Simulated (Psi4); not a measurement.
## Geometry relaxation, with input and output: Cl2 (part 1 of 2)

System: Cl2.
Method: wB97X-D/6-31+G*, RKS (Psi4 1.11).

The geometry comes from this level: MMFF94 from SMILES.

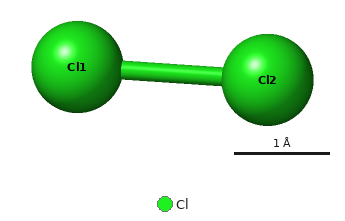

The structure as given in the input (ball-and-stick view, seen at a tilt; atoms are numbered from 1 in the order of the input). Bond lengths as drawn: Cl–Cl 2.02 Å.

**Summary**

- outcome: converged
- total energy: −920.315438 hartree
- dispersion energy: −0.000014 hartree
- basis functions: 46
- HOMO: −10.77 eV
- LUMO: −1.68 eV
- dipole moment: 0.00 D
- hardware: 1 thread of AMD EPYC (Zen 3), 192 GiB of memory available, shared host
- wall time: 9.3 s
- peak memory: 0.34 GiB

**Input (calc.py)**
```python
import psi4
from rdkit import Chem
from rdkit.Chem import AllChem

psi4.set_memory(1600000000)
psi4.set_num_threads(1)
psi4.set_output_file('output.dat', False)

rd = Chem.AddHs(Chem.MolFromSmiles('ClCl'))
AllChem.EmbedMolecule(rd, randomSeed=357)
AllChem.MMFFOptimizeMolecule(rd, maxIters=2000)
atoms = '\n'.join(Chem.MolToXYZBlock(rd).splitlines()[2:])
geom = psi4.geometry('0 1\n' + atoms + '')

psi4.set_options({
    'geom_maxiter': 60,
})

energy_value = psi4.optimize("wb97x-d/6-31+G*")
print(f'total energy {energy_value:.8f} hartree = {energy_value * 27.211386:.5f} eV')
print(geom.to_string(dtype='xyz', units='Angstrom'))
```

Launched with:
```bash
python calc.py
```

**Log**
```
Psi4 1.11 release

gradient() will perform analytic gradient computation.

   => Loading Basis Set <=

    Name: 6-31+G*
    Role: ORBITAL
    Keyword: BASIS

   => WB97X-D: Empirical Dispersion <=

    Chai and Head-Gordon Dispersion Correction

        s6 =       1.000000

         ---------------------------------------------------------
                                   SCF
                              RKS Reference
                        1 Threads,   1525 MiB Core
         ---------------------------------------------------------

  ==> Geometry <==

    Molecular point group: d2h
    Full point group: D_inf_h

    Geometry (in Angstrom), charge = 0, multiplicity = 1:

       Center              X                  Y                   Z               Mass
    ------------   -----------------  -----------------  -----------------  -----------------
         CL           1.010000000000     0.000000000000     0.000000000000    34.968852682000
         CL          -1.010000000000    -0.000000000000     0.000000000000    34.968852682000

  Running in d2h symmetry.

  Rotational constants: A = ************  B =      0.23629  C =      0.23629 [cm^-1]
  Rotational constants: A = ************  B =   7083.74750  C =   7083.74750 [MHz]
  Nuclear repulsion =   75.709016774074257

  Charge       = 0
  Multiplicity = 1
  Electrons    = 34
  Nalpha       = 17
  Nbeta        = 17

  ==> Algorithm <==

  SCF Algorithm Type is DF.
  DIIS enabled.
  MOM disabled.
  Fractional occupation disabled.
  Guess Type is SAD.
  Energy threshold   = 1.00e-08
  Density threshold  = 1.00e-08
  Integral threshold = 1.00e-12

  ==> Primary Basis <==

  Basis Set: 6-31+G*
    Blend: 6-31+G*
    Number of shells: 20
    Number of basis functions: 46
    Number of Cartesian functions: 46
    Spherical Harmonics?: false
    Max angular momentum: 2

  ==> DFT Potential <==

   => LibXC <=

    Version 7.1.2

   => Composite Functional: WB97X-D <=

    wB97X-D Hyb-GGA Exchange-Correlation Functional

    Deriv               =              1
    GGA                 =           TRUE
    Meta                =          FALSE

    Exchange Hybrid     =           TRUE
    MP2 Hybrid          =          FALSE

   => Exchange-Correlation Functionals <=

    1.0000   wB97X-D range-separated functional

   => Exact (HF) Exchange <=

    0.7780            HF,LR [omega = 0.2000]
    0.2220               HF

   => LibXC Density Thresholds  <==

    XC_HYB_GGA_XC_WB97X_D:  1.00E-14

   => Molecular Quadrature <=

    Radial Scheme          =       TREUTLER
    Pruning Scheme         =           NONE
    Nuclear Scheme         =       TREUTLER

    Blocking Scheme        =         OCTREE
    BS radius alpha        =              1
    Pruning alpha          =              1
    Radial Points          =             75
    Spherical Points       =            302
    Total Points           =          43532
    Total Blocks           =            394
    Max Points             =            256
    Max Functions          =             45
    Weights Tolerance      =       1.00E-15

   => Loading Basis Set <=

    Name: (6-31+G* AUX)
    Role: JKFIT
    Keyword: DF_BASIS_SCF

  ==> Integral Setup <==

  DFHelper Memory: AOs need 0.015 GiB; user supplied 1.069 GiB.
  SCF_SUBTYPE=INCORE selected. In-core MEM_DF algorithm will be used.
  Using in-core AOs.

  ==> MemDFJK: Density-Fitted J/K Matrices <==

    J tasked:                   Yes
    K tasked:                   Yes
    wK tasked:                  Yes
    Omega:                2.000E-01
    Memory [MiB]:              1095
    Algorithm:                 Core
    Schwarz Cutoff:           1E-12
    Mask sparsity (%):       0.8507
    Fitting Condition:        1E-10

   => Auxiliary Basis Set <=

  Basis Set: (6-31+G* AUX)
    Blend: HEAVY-AUG-CC-PVDZ-JKFIT
    Number of shells: 80
    Number of basis functions: 300
    Number of Cartesian functions: 300
    Spherical Harmonics?: false
    Max angular momentum: 3

  Cached 100.0% of DFT collocation blocks in 0.048 [GiB].

  Minimum eigenvalue in the overlap matrix is 5.6448255454E-03.
  Reciprocal condition number of the overlap matrix is 1.1377321581E-03.
    Using symmetric orthogonalization.

  ==> Pre-Iterations <==

  SCF Guess: Superposition of Atomic Densities via on-the-fly atomic UHF (no occupation information).

   -------------------------
    Irrep   Nso     Nmo
   -------------------------
     Ag        12      12
     B1g        5       5
     B2g        5       5
     B3g        1       1
     Au         1       1
     B1u        5       5
     B2u        5       5
     B3u       12      12
   -------------------------
    Total      46      46
   -------------------------

  ==> Iterations <==

                           Total Energy        Delta E     RMS |[F,P]|

   @DF-RKS iter SAD:  -920.19947388930939   -9.20199e+02   0.00000e+00
   @DF-RKS iter   1:  -920.30228315823842   -1.02809e-01   7.94908e-03 DIIS/ADIIS
   @DF-RKS iter   2:  -920.31304352364998   -1.07604e-02   3.62397e-03 DIIS/ADIIS
   @DF-RKS iter   3:  -920.31534163574747   -2.29811e-03   5.31519e-04 DIIS/ADIIS
   @DF-RKS iter   4:  -920.31540948903580   -6.78533e-05   1.38752e-04 DIIS/ADIIS
   @DF-RKS iter   5:  -920.31541455090132   -5.06187e-06   1.21097e-05 DIIS
   @DF-RKS iter   6:  -920.31541462325833   -7.23570e-08   7.68675e-07 DIIS
   @DF-RKS iter   7:  -920.31541462352732   -2.68983e-10   9.66076e-08 DIIS
   @DF-RKS iter   8:  -920.31541462353175   -4.43379e-12   7.46959e-09 DIIS
  Energy and wave function converged.

  ==> Post-Iterations <==

   Electrons on quadrature grid:
      Ntotal   =   34.0000026424 ; deviation = 2.642e-06

    Orbital Energies [Eh]
    ---------------------

    Doubly Occupied:

       1B3u -101.776252     1Ag  -101.776251     2Ag    -9.645313
       2B3u   -9.645304     3Ag    -7.397605     3B3u   -7.397562
       1B1g   -7.382454     1B2g   -7.382454     1B2u   -7.382442
       1B1u   -7.382442     4Ag    -1.041416     4B3u   -0.873418
       5Ag    -0.557916     2B2u   -0.498472     2B1u   -0.498472
       2B1g   -0.396720     2B2g   -0.396720

    Virtual:

       5B3u   -0.064761     6Ag     0.087985     6B3u    0.116010
       3B2u    0.130273     3B1u    0.130273     7Ag     0.143901
       3B1g    0.163153     3B2g    0.163153     7B3u    0.223668
       8Ag     0.613105     8B3u    0.620153     4B2u    0.638988
       4B1u    0.638988     9Ag     0.658511     4B1g    0.679271
       4B2g    0.679271     9B3u    0.745699     5B2u    0.807870
       5B1u    0.807870    10Ag     0.885070     1B3g    0.901795
      11Ag     0.901808     1Au     0.929099    10B3u    0.929110
       5B1g    1.044886     5B2g    1.044886    11B3u    1.400976
      12Ag     4.261774    12B3u    4.369352

    Final Occupation by Irrep:
             Ag   B1g   B2g   B3g    Au   B1u   B2u   B3u
    DOCC [     5,    2,    2,    0,    0,    2,    2,    4 ]
    NA   [     5,    2,    2,    0,    0,    2,    2,    4 ]
    NB   [     5,    2,    2,    0,    0,    2,    2,    4 ]

  @DF-RKS Final Energy:  -920.31541462353175

   => Energetics <=

    Nuclear Repulsion Energy =             75.7090167740742572
    One-Electron Energy =               -1420.7428462792504433
    Two-Electron Energy =                 466.0350583724270450
    DFT Exchange-Correlation Energy =     -41.3166292927441035
    Empirical Dispersion Energy =          -0.0000141980385814
    VV10 Nonlocal Energy =                  0.0000000000000000
    Total Energy =                       -920.3154146235316375

Computation Completed

Properties will be evaluated at   0.000000,   0.000000,   0.000000 [a0]

Properties computed using the SCF density matrix

 Multipole Moments:

 ------------------------------------------------------------------------------------
     Multipole            Electronic (a.u.)      Nuclear  (a.u.)        Total (a.u.)
 ------------------------------------------------------------------------------------

 L = 1.  Multiply by 2.5417464519 to convert [e a0] to [Debye]
 Dipole X            :          0.0000000            0.0000000            0.0000000
 Dipole Y            :          0.0000000            0.0000000            0.0000000
 Dipole Z            :          0.0000000            0.0000000            0.0000000
 Magnitude           :                                                    0.0000000

 ------------------------------------------------------------------------------------

	total time  =          2 seconds =       0.03 minutes

         ------------------------------------------------------------
                                   SCF GRAD
         ------------------------------------------------------------

  ==> Geometry <==

    Molecular point group: d2h
    Full point group: D_inf_h

    Geometry (in Angstrom), charge = 0, multiplicity = 1:

       Center              X                  Y                   Z               Mass
    ------------   -----------------  -----------------  -----------------  -----------------
         CL           1.010000000000     0.000000000000     0.000000000000    34.968852682000
         CL          -1.010000000000    -0.000000000000     0.000000000000    34.968852682000

  Nuclear repulsion =   75.709016774074257

  ==> Basis Set <==

  Basis Set: 6-31+G*
    Blend: 6-31+G*
    Number of shells: 20
    Number of basis functions: 46
    Number of Cartesian functions: 46
    Spherical Harmonics?: false
    Max angular momentum: 2

  ==> DFJKGrad: Density-Fitted SCF Gradients <==

    Gradient:                    1
    J tasked:                  Yes
    K tasked:                  Yes
    wK tasked:                 Yes
    Omega:               2.000E-01
    Integrals threads:           1
    Memory [MiB]:             1144
    Schwarz Cutoff:          1E-12
    Fitting Condition:       1E-10

   => Auxiliary Basis Set <=

  Basis Set: (6-31+G* AUX)
    Blend: HEAVY-AUG-CC-PVDZ-JKFIT
    Number of shells: 80
    Number of basis functions: 300
    Number of Cartesian functions: 300
    Spherical Harmonics?: false
    Max angular momentum: 3

   => Molecular Quadrature <=

    Radial Scheme          =       TREUTLER
    Pruning Scheme         =           NONE
    Nuclear Scheme         =       TREUTLER

    Blocking Scheme        =         OCTREE
    BS radius alpha        =              1
    Pruning alpha          =              1
    Radial Points          =             75
    Spherical Points       =            302
    Total Points           =          43532
    Total Blocks           =            394
    Max Points             =            256
    Max Functions          =             45
    Weights Tolerance      =       1.00E-15

  -Total Gradient:
     Atom            X                  Y                   Z
    ------   -----------------  -----------------  -----------------
       1        0.003581509049     0.000000000000     0.000000000000
       2       -0.003581509049    -0.000000000000     0.000000000000

	total time  =          0 seconds =       0.00 minutes

    			-----------------------------------------

    			 OPTKING 3.0: for geometry optimizations

    			        with contributions from

    			-----------------------------------------

	                            ===> Fragment 1 <==

	 Z (Atomic Numbers)          Masses                          Geom
	      17.000000            34.968853          1.90862339  0.00000000  0.00000000
	      17.000000            34.968853         -1.90862339 -0.00000000  0.00000000

	 - Coordinate -           - BOHR/RAD -       - ANG/DEG -
	 R(1,2)           =         3.817247           2.020000

	        --- Internal Coordinate Step in ANG or DEG, aJ/ANG or AJ/DEG ---
	-------------------------------------------------------------------------------
	           Coordinate      Previous         Force          Change          New
	           ----------      --------        ------          ------        ------
	               R(1,2)       2.02000       -0.02951       -0.00585       2.01415
	-------------------------------------------------------------------------------

	                                 ==> Convergence Check <==

	Measures of convergence in internal coordinates in au.

	Criteria marked as inactive (o), active & met (*), and active & unmet ( ).

	----------------------------------------------------------------------------------------------~
	   Step    Total Energy     Delta E     Max Force     RMS Force      Max Disp      RMS Disp   ~
	----------------------------------------------------------------------------------------------~
	  Convergence Criteria     1.00e-06 *    3.00e-04 *             o    1.20e-03 *             o~
	----------------------------------------------------------------------------------------------~
	     1    -920.31541462   -9.20e+02      3.58e-03      3.58e-03 o    1.11e-02      1.11e-02 o  ~
	----------------------------------------------------------------------------------------------

Next Geometry in Ang
	Fragment 1 (Ang)

	   Cl   1.0070752532   0.0000000000   0.0000000000
	   Cl  -1.0070752532  -0.0000000000   0.0000000000

    Structure for next step:
    Molecular point group: d2h
    Full point group: D_inf_h

    Geometry (in Angstrom), charge = 0, multiplicity = 1:

    CL           1.007075253218     0.000000000000     0.000000000000
    CL          -1.007075253218    -0.000000000000     0.000000000000

gradient() will perform analytic gradient computation.

  ==> Geometry <==

    Molecular point group: d2h
    Full point group: D_inf_h

    Geometry (in Angstrom), charge = 0, multiplicity = 1:

       Center              X                  Y                   Z               Mass
    ------------   -----------------  -----------------  -----------------  -----------------
         CL           1.007075253218     0.000000000000     0.000000000000    34.968852682000
         CL          -1.007075253218    -0.000000000000     0.000000000000    34.968852682000

  Running in d2h symmetry.

  Rotational constants: A = ************  B =      0.23766  C =      0.23766 [cm^-1]
  Rotational constants: A = ************  B =   7124.95247  C =   7124.95247 [MHz]
  Nuclear repulsion =   75.928890812750609

  Charge       = 0
  Multiplicity = 1
  Electrons    = 34
  Nalpha       = 17
  Nbeta        = 17

  ==> Algorithm <==

  SCF Algorithm Type is DF.
  DIIS enabled.
  MOM disabled.
  Fractional occupation disabled.
  Guess Type is READ.
  Energy threshold   = 1.00e-08
  Density threshold  = 1.00e-08
  Integral threshold = 1.00e-12

   => Molecular Quadrature <=

    Radial Scheme          =       TREUTLER
    Pruning Scheme         =           NONE
    Nuclear Scheme         =       TREUTLER

    Blocking Scheme        =         OCTREE
    BS radius alpha        =              1
    Pruning alpha          =              1
    Radial Points          =             75
    Spherical Points       =            302
    Total Points           =          43532
    Total Blocks           =            396
    Max Points             =            255
    Max Functions          =             45
    Weights Tolerance      =       1.00E-15

   => Loading Basis Set <=

    Name: 6-31+G*
    Role: ORBITAL
    Keyword: BASIS

  Reading orbitals from file scr/output.default.4054960.180.npy, no projection.

  ==> MemDFJK: Density-Fitted J/K Matrices <==

    J tasked:                   Yes
    K tasked:                   Yes
    wK tasked:                  Yes
    Omega:                2.000E-01
    Memory [MiB]:              1094
    Algorithm:                 Core
    Schwarz Cutoff:           1E-12
    Mask sparsity (%):       0.8507
    Fitting Condition:        1E-10

   => Auxiliary Basis Set <=
```
